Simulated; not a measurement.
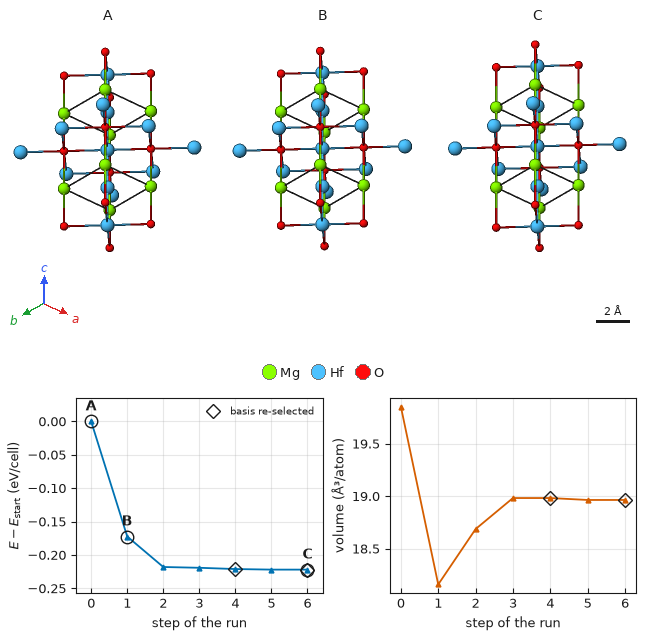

Frames of a relaxation of a crystal of Hf₂MgO (a generated structure, set up in P4/mmm) (coarse preliminary run), marked on the history of the run. A ball-and-stick model of the cell of the calculation, seen from a free direction.

These are results of DFT PBE, scalar-relativistic, plane waves, PAW, not measurements. (plane-wave cutoff 420 eV; k-point mesh 4 × 4 × 4; occupations gaussian; smearing width 0.1 eV; no spin polarisation; cell and atoms relaxed; force threshold 0.04 eV/Å; at most 70 steps)

> Describe the path.

No atom moves by more than 0.005 Å relative to the cell. The drawn cell changes as follows: a = b 3.810 → 3.608 Å (−5.3 %), c 5.471 → 5.826 Å (+6.5 %); the volume changes by −4.5 %. Near-neighbour distances that change, for instance: Mg–O 2.735 → 2.913 Å, Hf–Hf 2.735 → 2.913 Å, Hf–O 2.694 → 2.551 Å, Hf–Mg 2.694 → 2.551 Å. The space group stays P4/mmm (No. 123). The energy falls by 0.222 eV per cell of the calculation in 4 accepted moves (6 points after the start). All forces vanish by symmetry, so only the cell relaxes. Pressure: −4.23 GPa at the start and 0.00 GPa at the end. The SCF was repeated twice at an unchanged geometry on a basis and grid sized afresh for the cell, which shifted the energy by 1.9 meV per cell of the calculation at most. From step 0 to 1: volume −8.5 %, energy −0.172 eV per cell of the calculation. From step 1 to 6: volume +4.4 %, energy −49.6 meV per cell of the calculation.

Limits of the set-up: the k-point mesh is coarse for a cell with partly filled bands.

Run time: the PBE cell relaxation behind this (4 atoms in its input) took 23 s on one thread of Arm Neoverse V2, with a peak memory of 0.37 GiB. The command was `dft run input.yaml --threads 1 --pin off --max-ram 2560MiB --backend cpu --events-out ev --progress --plain --runs-dir out`. The host was shared, so the time is rough. The program was a development build.
